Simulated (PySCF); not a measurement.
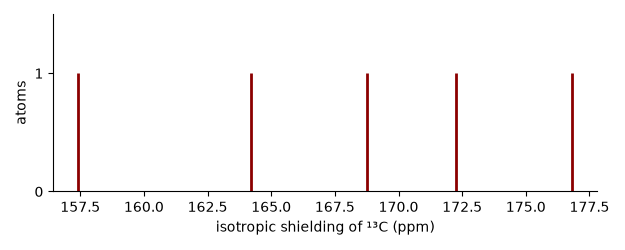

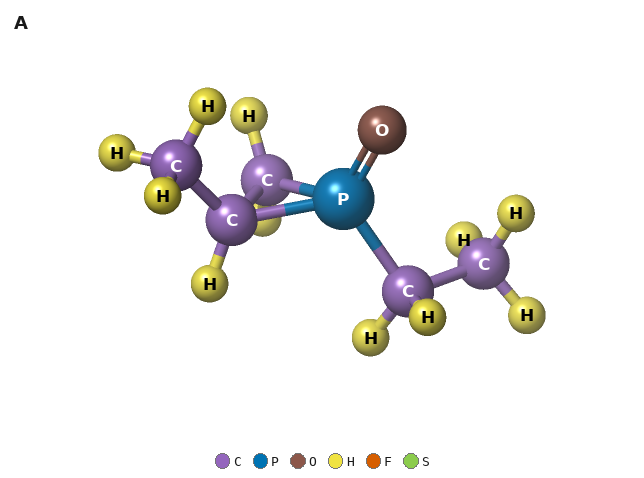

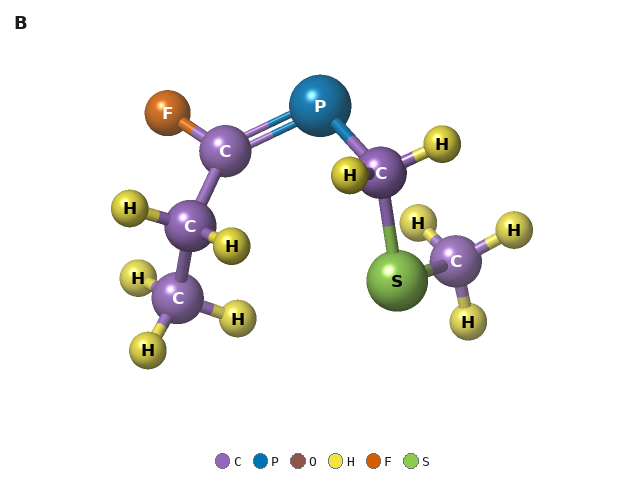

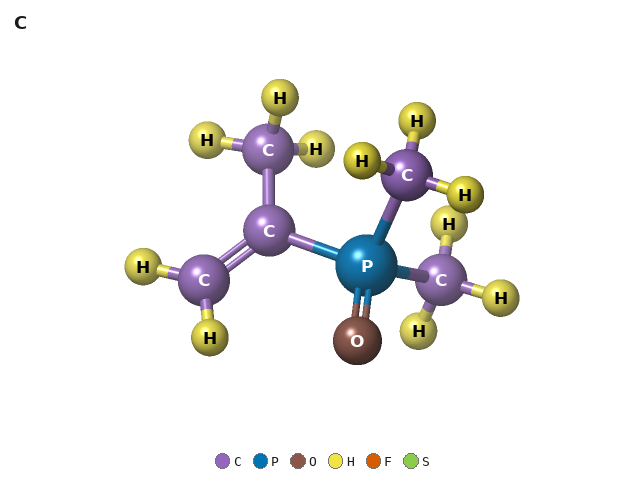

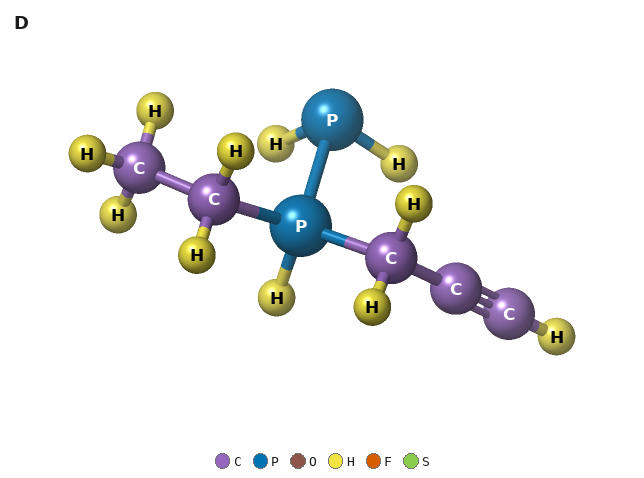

The sticks are computed shieldings of one of the molecules, for one fixed geometry (GFN2-xTB) with near-equal lines merged to their mean. Low shielding means a high chemical shift. Method: GIAO PBE0/pcSseg-1 NMR shielding, non-relativistic, gas phase (PySCF 2.14.0).

Match the spectrum to a structure.

Answer. A, `CC[P@@]1(=O)C[C@@H]1C`. Its 5 C atoms give lines at 157.4, 164.2, 168.8, 172.3, 176.8 ppm.

The geometry is semi-empirical. Around P such bond lengths and angles can be off by a tenth of an ångström or more and by several degrees, and values that hang on the shape move with them.

Run times: 4 timed runs behind this (PBE0/pcSseg-1 NMR shielding; inputs of 18 atoms) took 76 s to 1.9 min of wall time each, on one thread (processor not recorded).
